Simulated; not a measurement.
## Molecular dynamics, with input and output: Si₃H₇Cl (part 1 of 4)

System: Si₃H₇Cl.
Method: RKS PBE-D4/def2-SVP.

It belongs to a series of runs on one base structure; here: dynamics from the start. Figures and captions count atoms from 1; the log counts them from 0 in places.

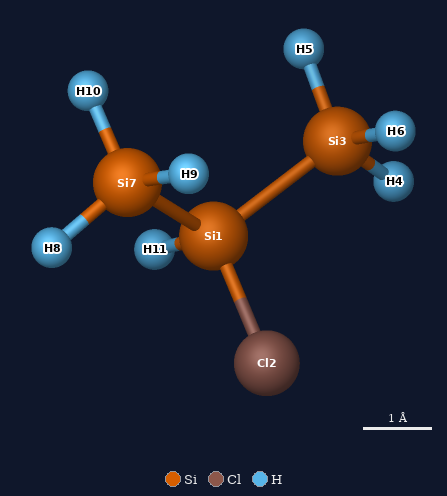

*The input geometry (ball-and-stick view, seen at a tilt; atoms are numbered from 1 in the order of the input).*

Input file:
```yaml
crystal:
  periodic: [false, false, false]
  atoms:
    - { symbol: Si, position_ang: [-0.058452, -0.10388, -0.21122] }
    - { symbol: Cl, position_ang: [-0.283163, -0.466285, 1.849939] }
    - { symbol: Si, position_ang: [2.249464, -0.018229, -0.656052] }
    - { symbol: H, position_ang: [2.908524, -1.310196, -0.257303] }
    - { symbol: H, position_ang: [2.478516, 0.225875, -2.125036] }
    - { symbol: H, position_ang: [2.854332, 1.112912, 0.129713] }
    - { symbol: Si, position_ang: [-1.143428, 1.929653, -0.679404] }
    - { symbol: H, position_ang: [-2.601844, 1.84029, -0.322252] }
    - { symbol: H, position_ang: [-0.49793, 3.020165, 0.131049] }
    - { symbol: H, position_ang: [-1.007973, 2.258906, -2.143354] }
    - { symbol: H, position_ang: [-0.704744, -1.240609, -0.960478] }
basis:
  gaussian: { orbitals: def2-SVP }
hamiltonian:
  xc: pbe
  dispersion: d4
md:
  timestep: 0.5
  n_steps: 150
  ensemble: nve
  temperature: 700.0
  initial_velocities: maxwell_boltzmann
  seed: 535034
```

Run on 2 threads of Arm Neoverse V1, 24 GiB of memory available, shared host.

Command:
```bash
dft run input.yaml --threads 2 --pin off --max-ram 3072MiB --backend cpu --events-out ev --progress --plain --runs-dir out
```

Output:
```
Engine: dft, aarch64-unknown-linux-gnu
Functional definition: PBE
  parameter kappa = 0.804
  parameter beta = 0.06672455060314922
  exchange = pbe_x(kappa = kappa, mu = beta*pi^2/3)
  correlation = pbe_c(beta = beta)
1189 factors; their error is unknown
mean field evaluation 1: about -36240.1748 eV, gradient 1.6e1 eV
mean field evaluation 2: about -36241.0129 eV, gradient 9.5e0 eV
mean field evaluation 4: about -36241.3636 eV, gradient 8.1e-1 eV
mean field evaluation 8: about -36241.2568 eV, gradient 1.4e-1 eV
mean field evaluation 16: about -36241.2568 eV, gradient 1.5e-5 eV
mean field -36241.25683922 eV, -1331.8416236351 hartree, gradient 1.5e-5 eV, S^2 0.000000; 0 other end points of the search recorded, 0 dependent functions left out
the calculation of the forces begins
reference -36241.25687777 eV, -1331.8416250519 hartree; 33, 33 occupied and 74, 74 virtual orbitals, 1189 factors
md step     0: t =     0.00 fs  T =   700.0 K  F+E_penalty+E_count = -36241.55518406 eV  E_kin = 0.814338 eV  conserved = -36240.74084606 eV  (24 SCF iters)
these checks for a lower state are left out or cut short: starts, cluster_reference, orbital_swaps, neighbouring_geometries, increment
1189 factors; their error is unknown
mean field -36241.25160649 eV, -1331.8414313359 hartree, gradient 1.0e-5 eV, S^2 0.000000; 0 other end points of the search recorded, 0 dependent functions left out
the calculation of the forces begins
reference -36241.25164511 eV, -1331.8414327553 hartree; 33, 33 occupied and 74, 74 virtual orbitals, 1189 factors
md step     1: t =     0.50 fs  T =   695.7 K  F+E_penalty+E_count = -36241.55015385 eV  E_kin = 0.809338 eV  conserved = -36240.74081623 eV  (27 SCF iters, 3 dispersion substeps)
[... from here on the SCF iterations and repeated set-up lines of each step are left out, up to the last step ...]
md step     2: t =     1.00 fs  T =   683.3 K  F+E_penalty+E_count = -36241.53564372 eV  E_kin = 0.794916 eV  conserved = -36240.74072780 eV  (27 SCF iters, 3 dispersion substeps)
md step     3: t =     1.50 fs  T =   664.0 K  F+E_penalty+E_count = -36241.51306132 eV  E_kin = 0.772461 eV  conserved = -36240.74059995 eV  (27 SCF iters, 3 dispersion substeps)
md step     4: t =     2.00 fs  T =   639.5 K  F+E_penalty+E_count = -36241.48444810 eV  E_kin = 0.743997 eV  conserved = -36240.74045085 eV  (27 SCF iters, 3 dispersion substeps)
md step     5: t =     2.50 fs  T =   611.9 K  F+E_penalty+E_count = -36241.45218667 eV  E_kin = 0.711886 eV  conserved = -36240.74030017 eV  (27 SCF iters, 3 dispersion substeps)
md step     6: t =     3.00 fs  T =   583.3 K  F+E_penalty+E_count = -36241.41869974 eV  E_kin = 0.678536 eV  conserved = -36240.74016368 eV  (27 SCF iters, 3 dispersion substeps)
md step     7: t =     3.50 fs  T =   555.4 K  F+E_penalty+E_count = -36241.38618886 eV  E_kin = 0.646135 eV  conserved = -36240.74005413 eV  (27 SCF iters, 3 dispersion substeps)
md step     8: t =     4.00 fs  T =   529.9 K  F+E_penalty+E_count = -36241.35642607 eV  E_kin = 0.616446 eV  conserved = -36240.73997995 eV  (27 SCF iters, 3 dispersion substeps)
md step     9: t =     4.50 fs  T =   507.7 K  F+E_penalty+E_count = -36241.33061403 eV  E_kin = 0.590668 eV  conserved = -36240.73994565 eV  (26 SCF iters, 3 dispersion substeps)
md step    10: t =     5.00 fs  T =   489.4 K  F+E_penalty+E_count = -36241.30931541 eV  E_kin = 0.569364 eV  conserved = -36240.73995130 eV  (27 SCF iters, 3 dispersion substeps)
md step    11: t =     5.50 fs  T =   474.9 K  F+E_penalty+E_count = -36241.29245192 eV  E_kin = 0.552459 eV  conserved = -36240.73999279 eV  (27 SCF iters, 3 dispersion substeps)
md step    12: t =     6.00 fs  T =   463.6 K  F+E_penalty+E_count = -36241.27936901 eV  E_kin = 0.539306 eV  conserved = -36240.74006300 eV  (27 SCF iters, 3 dispersion substeps)
md step    13: t =     6.50 fs  T =   454.6 K  F+E_penalty+E_count = -36241.26895967 eV  E_kin = 0.528808 eV  conserved = -36240.74015146 eV  (27 SCF iters, 3 dispersion substeps)
md step    14: t =     7.00 fs  T =   446.6 K  F+E_penalty+E_count = -36241.25984217 eV  E_kin = 0.519600 eV  conserved = -36240.74024214 eV  (27 SCF iters, 3 dispersion substeps)
md step    15: t =     7.50 fs  T =   438.6 K  F+E_penalty+E_count = -36241.25059421 eV  E_kin = 0.510274 eV  conserved = -36240.74032026 eV  (27 SCF iters, 3 dispersion substeps)
md step    16: t =     8.00 fs  T =   429.5 K  F+E_penalty+E_count = -36241.24000737 eV  E_kin = 0.499639 eV  conserved = -36240.74036789 eV  (27 SCF iters, 3 dispersion substeps)
md step    17: t =     8.50 fs  T =   418.6 K  F+E_penalty+E_count = -36241.22735576 eV  E_kin = 0.486984 eV  conserved = -36240.74037128 eV  (25 SCF iters, 3 dispersion substeps)
md step    18: t =     9.00 fs  T =   406.0 K  F+E_penalty+E_count = -36241.21261675 eV  E_kin = 0.472295 eV  conserved = -36240.74032220 eV  (27 SCF iters, 3 dispersion substeps)
md step    19: t =     9.50 fs  T =   392.3 K  F+E_penalty+E_count = -36241.19659484 eV  E_kin = 0.456374 eV  conserved = -36240.74022119 eV  (27 SCF iters, 3 dispersion substeps)
md step    20: t =    10.00 fs  T =   378.9 K  F+E_penalty+E_count = -36241.18089436 eV  E_kin = 0.440812 eV  conserved = -36240.74008267 eV  (27 SCF iters, 3 dispersion substeps)
md step    21: t =    10.50 fs  T =   367.7 K  F+E_penalty+E_count = -36241.16769817 eV  E_kin = 0.427767 eV  conserved = -36240.73993151 eV  (27 SCF iters, 3 dispersion substeps)
md step    22: t =    11.00 fs  T =   360.7 K  F+E_penalty+E_count = -36241.15937461 eV  E_kin = 0.419574 eV  conserved = -36240.73980014 eV  (27 SCF iters, 3 dispersion substeps)
md step    23: t =    11.50 fs  T =   359.5 K  F+E_penalty+E_count = -36241.15797717 eV  E_kin = 0.418258 eV  conserved = -36240.73971945 eV  (27 SCF iters, 3 dispersion substeps)
md step    24: t =    12.00 fs  T =   365.4 K  F+E_penalty+E_count = -36241.16476289 eV  E_kin = 0.425052 eV  conserved = -36240.73971108 eV  (27 SCF iters, 3 dispersion substeps)
md step    25: t =    12.50 fs  T =   378.3 K  F+E_penalty+E_count = -36241.17985904 eV  E_kin = 0.440078 eV  conserved = -36240.73978120 eV  (27 SCF iters, 3 dispersion substeps)
md step    26: t =    13.00 fs  T =   397.4 K  F+E_penalty+E_count = -36241.20217301 eV  E_kin = 0.462256 eV  conserved = -36240.73991744 eV  (27 SCF iters, 3 dispersion substeps)
md step    27: t =    13.50 fs  T =   420.8 K  F+E_penalty+E_count = -36241.22957233 eV  E_kin = 0.489477 eV  conserved = -36240.74009512 eV  (27 SCF iters, 3 dispersion substeps)
md step    28: t =    14.00 fs  T =   446.1 K  F+E_penalty+E_count = -36241.25926880 eV  E_kin = 0.518986 eV  conserved = -36240.74028317 eV  (27 SCF iters, 3 dispersion substeps)
md step    29: t =    14.50 fs  T =   470.9 K  F+E_penalty+E_count = -36241.28830182 eV  E_kin = 0.547850 eV  conserved = -36240.74045197 eV  (27 SCF iters, 3 dispersion substeps)
md step    30: t =    15.00 fs  T =   492.9 K  F+E_penalty+E_count = -36241.31400167 eV  E_kin = 0.573423 eV  conserved = -36240.74057880 eV  (27 SCF iters, 3 dispersion substeps)
md step    31: t =    15.50 fs  T =   510.3 K  F+E_penalty+E_count = -36241.33434624 eV  E_kin = 0.593694 eV  conserved = -36240.74065240 eV  (27 SCF iters, 3 dispersion substeps)
md step    32: t =    16.00 fs  T =   522.2 K  F+E_penalty+E_count = -36241.34815884 eV  E_kin = 0.607491 eV  conserved = -36240.74066776 eV  (27 SCF iters, 3 dispersion substeps)
md step    33: t =    16.50 fs  T =   528.2 K  F+E_penalty+E_count = -36241.35516327 eV  E_kin = 0.614531 eV  conserved = -36240.74063198 eV  (27 SCF iters, 3 dispersion substeps)
md step    34: t =    17.00 fs  T =   528.9 K  F+E_penalty+E_count = -36241.35589531 eV  E_kin = 0.615338 eV  conserved = -36240.74055703 eV  (27 SCF iters, 3 dispersion substeps)
md step    35: t =    17.50 fs  T =   525.3 K  F+E_penalty+E_count = -36241.35152555 eV  E_kin = 0.611068 eV  conserved = -36240.74045771 eV  (27 SCF iters, 3 dispersion substeps)
md step    36: t =    18.00 fs  T =   518.6 K  F+E_penalty+E_count = -36241.34362648 eV  E_kin = 0.603277 eV  conserved = -36240.74034926 eV  (25 SCF iters, 3 dispersion substeps)
md step    37: t =    18.50 fs  T =   510.3 K  F+E_penalty+E_count = -36241.33392184 eV  E_kin = 0.593675 eV  conserved = -36240.74024643 eV  (27 SCF iters, 3 dispersion substeps)
md step    38: t =    19.00 fs  T =   501.9 K  F+E_penalty+E_count = -36241.32404592 eV  E_kin = 0.583884 eV  conserved = -36240.74016199 eV  (27 SCF iters, 3 dispersion substeps)
md step    39: t =    19.50 fs  T =   494.5 K  F+E_penalty+E_count = -36241.31533734 eV  E_kin = 0.575231 eV  conserved = -36240.74010611 eV  (27 SCF iters, 3 dispersion substeps)
md step    40: t =    20.00 fs  T =   488.8 K  F+E_penalty+E_count = -36241.30868173 eV  E_kin = 0.568597 eV  conserved = -36240.74008460 eV  (27 SCF iters, 3 dispersion substeps)
md step    41: t =    20.50 fs  T =   485.1 K  F+E_penalty+E_count = -36241.30441547 eV  E_kin = 0.564316 eV  conserved = -36240.74009946 eV  (27 SCF iters, 3 dispersion substeps)
md step    42: t =    21.00 fs  T =   483.2 K  F+E_penalty+E_count = -36241.30229289 eV  E_kin = 0.562144 eV  conserved = -36240.74014856 eV  (27 SCF iters, 3 dispersion substeps)
md step    43: t =    21.50 fs  T =   482.5 K  F+E_penalty+E_count = -36241.30152087 eV  E_kin = 0.561294 eV  conserved = -36240.74022676 eV  (27 SCF iters, 3 dispersion substeps)
md step    44: t =    22.00 fs  T =   481.8 K  F+E_penalty+E_count = -36241.30085602 eV  E_kin = 0.560533 eV  conserved = -36240.74032281 eV  (27 SCF iters, 3 dispersion substeps)
md step    45: t =    22.50 fs  T =   480.0 K  F+E_penalty+E_count = -36241.29877392 eV  E_kin = 0.558351 eV  conserved = -36240.74042292 eV  (27 SCF iters, 3 dispersion substeps)
md step    46: t =    23.00 fs  T =   475.5 K  F+E_penalty+E_count = -36241.29369387 eV  E_kin = 0.553184 eV  conserved = -36240.74051032 eV  (27 SCF iters, 3 dispersion substeps)
md step    47: t =    23.50 fs  T =   467.3 K  F+E_penalty+E_count = -36241.28424936 eV  E_kin = 0.543683 eV  conserved = -36240.74056632 eV  (27 SCF iters, 3 dispersion substeps)
md step    48: t =    24.00 fs  T =   454.7 K  F+E_penalty+E_count = -36241.26957729 eV  E_kin = 0.529003 eV  conserved = -36240.74057478 eV  (27 SCF iters, 3 dispersion substeps)
md step    49: t =    24.50 fs  T =   437.6 K  F+E_penalty+E_count = -36241.24957305 eV  E_kin = 0.509050 eV  conserved = -36240.74052352 eV  (27 SCF iters, 3 dispersion substeps)
md step    50: t =    25.00 fs  T =   416.6 K  F+E_penalty+E_count = -36241.22506189 eV  E_kin = 0.484650 eV  conserved = -36240.74041189 eV  (27 SCF iters, 3 dispersion substeps)
md step    51: t =    25.50 fs  T =   393.3 K  F+E_penalty+E_count = -36241.19781285 eV  E_kin = 0.457562 eV  conserved = -36240.74025116 eV  (27 SCF iters, 3 dispersion substeps)
md step    52: t =    26.00 fs  T =   369.9 K  F+E_penalty+E_count = -36241.17036138 eV  E_kin = 0.430296 eV  conserved = -36240.74006518 eV  (27 SCF iters, 3 dispersion substeps)
md step    53: t =    26.50 fs  T =   348.8 K  F+E_penalty+E_count = -36241.14563644 eV  E_kin = 0.405751 eV  conserved = -36240.73988539 eV  (27 SCF iters, 3 dispersion substeps)
md step    54: t =    27.00 fs  T =   332.4 K  F+E_penalty+E_count = -36241.12645676 eV  E_kin = 0.386711 eV  conserved = -36240.73974621 eV  (27 SCF iters, 3 dispersion substeps)
md step    55: t =    27.50 fs  T =   322.6 K  F+E_penalty+E_count = -36241.11500011 eV  E_kin = 0.375325 eV  conserved = -36240.73967474 eV  (25 SCF iters, 3 dispersion substeps)
md step    56: t =    28.00 fs  T =   320.4 K  F+E_penalty+E_count = -36241.11238493 eV  E_kin = 0.372702 eV  conserved = -36240.73968320 eV  (27 SCF iters, 3 dispersion substeps)
md step    57: t =    28.50 fs  T =   325.5 K  F+E_penalty+E_count = -36241.11847475 eV  E_kin = 0.378708 eV  conserved = -36240.73976709 eV  (27 SCF iters, 3 dispersion substeps)
md step    58: t =    29.00 fs  T =   337.0 K  F+E_penalty+E_count = -36241.13194802 eV  E_kin = 0.392042 eV  conserved = -36240.73990650 eV  (27 SCF iters, 3 dispersion substeps)
md step    59: t =    29.50 fs  T =   352.9 K  F+E_penalty+E_count = -36241.15060456 eV  E_kin = 0.410532 eV  conserved = -36240.74007259 eV  (27 SCF iters, 3 dispersion substeps)
md step    60: t =    30.00 fs  T =   371.0 K  F+E_penalty+E_count = -36241.17181460 eV  E_kin = 0.431580 eV  conserved = -36240.74023471 eV  (27 SCF iters, 3 dispersion substeps)
md step    61: t =    30.50 fs  T =   389.1 K  F+E_penalty+E_count = -36241.19299676 eV  E_kin = 0.452629 eV  conserved = -36240.74036753 eV  (27 SCF iters, 3 dispersion substeps)
md step    62: t =    31.00 fs  T =   405.4 K  F+E_penalty+E_count = -36241.21202248 eV  E_kin = 0.471568 eV  conserved = -36240.74045491 eV  (27 SCF iters, 3 dispersion substeps)
md step    63: t =    31.50 fs  T =   418.6 K  F+E_penalty+E_count = -36241.22748234 eV  E_kin = 0.486993 eV  conserved = -36240.74048942 eV  (27 SCF iters, 3 dispersion substeps)
md step    64: t =    32.00 fs  T =   428.4 K  F+E_penalty+E_count = -36241.23879839 eV  E_kin = 0.498324 eV  conserved = -36240.74047462 eV  (27 SCF iters, 3 dispersion substeps)
md step    65: t =    32.50 fs  T =   434.8 K  F+E_penalty+E_count = -36241.24618388 eV  E_kin = 0.505763 eV  conserved = -36240.74042100 eV  (27 SCF iters, 3 dispersion substeps)
md step    66: t =    33.00 fs  T =   438.5 K  F+E_penalty+E_count = -36241.25048868 eV  E_kin = 0.510147 eV  conserved = -36240.74034206 eV  (27 SCF iters, 3 dispersion substeps)
md step    67: t =    33.50 fs  T =   440.7 K  F+E_penalty+E_count = -36241.25297523 eV  E_kin = 0.512722 eV  conserved = -36240.74025324 eV  (27 SCF iters, 3 dispersion substeps)
md step    68: t =    34.00 fs  T =   442.6 K  F+E_penalty+E_count = -36241.25506404 eV  E_kin = 0.514892 eV  conserved = -36240.74017172 eV  (27 SCF iters, 3 dispersion substeps)
md step    69: t =    34.50 fs  T =   445.2 K  F+E_penalty+E_count = -36241.25807921 eV  E_kin = 0.517970 eV  conserved = -36240.74010945 eV  (27 SCF iters, 3 dispersion substeps)
md step    70: t =    35.00 fs  T =   449.5 K  F+E_penalty+E_count = -36241.26303911 eV  E_kin = 0.522963 eV  conserved = -36240.74007600 eV  (27 SCF iters, 3 dispersion substeps)
md step    71: t =    35.50 fs  T =   455.9 K  F+E_penalty+E_count = -36241.27049821 eV  E_kin = 0.530420 eV  conserved = -36240.74007779 eV  (27 SCF iters, 3 dispersion substeps)
md step    72: t =    36.00 fs  T =   464.5 K  F+E_penalty+E_count = -36241.28045281 eV  E_kin = 0.540337 eV  conserved = -36240.74011582 eV  (27 SCF iters, 3 dispersion substeps)
md step    73: t =    36.50 fs  T =   474.6 K  F+E_penalty+E_count = -36241.29231959 eV  E_kin = 0.552132 eV  conserved = -36240.74018747 eV  (27 SCF iters, 3 dispersion substeps)
md step    74: t =    37.00 fs  T =   485.4 K  F+E_penalty+E_count = -36241.30497978 eV  E_kin = 0.564694 eV  conserved = -36240.74028595 eV  (25 SCF iters, 3 dispersion substeps)
md step    75: t =    37.50 fs  T =   495.5 K  F+E_penalty+E_count = -36241.31688994 eV  E_kin = 0.576489 eV  conserved = -36240.74040129 eV  (27 SCF iters, 3 dispersion substeps)
md step    76: t =    38.00 fs  T =   503.5 K  F+E_penalty+E_count = -36241.32625029 eV  E_kin = 0.585732 eV  conserved = -36240.74051820 eV  (27 SCF iters, 3 dispersion substeps)
md step    77: t =    38.50 fs  T =   507.7 K  F+E_penalty+E_count = -36241.33123234 eV  E_kin = 0.590612 eV  conserved = -36240.74062072 eV  (27 SCF iters, 3 dispersion substeps)
md step    78: t =    39.00 fs  T =   506.8 K  F+E_penalty+E_count = -36241.33023727 eV  E_kin = 0.589547 eV  conserved = -36240.74069075 eV  (27 SCF iters, 3 dispersion substeps)
md step    79: t =    39.50 fs  T =   499.8 K  F+E_penalty+E_count = -36241.32217150 eV  E_kin = 0.581457 eV  conserved = -36240.74071452 eV  (27 SCF iters, 3 dispersion substeps)
md step    80: t =    40.00 fs  T =   486.5 K  F+E_penalty+E_count = -36241.30668107 eV  E_kin = 0.566000 eV  conserved = -36240.74068151 eV  (27 SCF iters, 3 dispersion substeps)
md step    81: t =    40.50 fs  T =   467.4 K  F+E_penalty+E_count = -36241.28430546 eV  E_kin = 0.543715 eV  conserved = -36240.74059067 eV  (27 SCF iters, 3 dispersion substeps)
md step    82: t =    41.00 fs  T =   443.6 K  F+E_penalty+E_count = -36241.25648581 eV  E_kin = 0.516034 eV  conserved = -36240.74045156 eV  (27 SCF iters, 3 dispersion substeps)
md step    83: t =    41.50 fs  T =   417.0 K  F+E_penalty+E_count = -36241.22540097 eV  E_kin = 0.485114 eV  conserved = -36240.74028655 eV  (27 SCF iters, 3 dispersion substeps)
md step    84: t =    42.00 fs  T =   389.8 K  F+E_penalty+E_count = -36241.19362807 eV  E_kin = 0.453505 eV  conserved = -36240.74012338 eV  (27 SCF iters, 3 dispersion substeps)
md step    85: t =    42.50 fs  T =   364.2 K  F+E_penalty+E_count = -36241.16370203 eV  E_kin = 0.423710 eV  conserved = -36240.73999204 eV  (27 SCF iters, 3 dispersion substeps)
md step    86: t =    43.00 fs  T =   341.9 K  F+E_penalty+E_count = -36241.13766380 eV  E_kin = 0.397750 eV  conserved = -36240.73991379 eV  (27 SCF iters, 3 dispersion substeps)
md step    87: t =    43.50 fs  T =   323.9 K  F+E_penalty+E_count = -36241.11672633 eV  E_kin = 0.376829 eV  conserved = -36240.73989745 eV  (27 SCF iters, 3 dispersion substeps)
md step    88: t =    44.00 fs  T =   310.5 K  F+E_penalty+E_count = -36241.10113612 eV  E_kin = 0.361199 eV  conserved = -36240.73993738 eV  (27 SCF iters, 3 dispersion substeps)
```

The PBE-D4/def2-SVP dynamics run behind this (11 atoms in its input) needed 5.5 min on 2 threads of Arm Neoverse V1. The machine was shared with other jobs. The program was a development build.
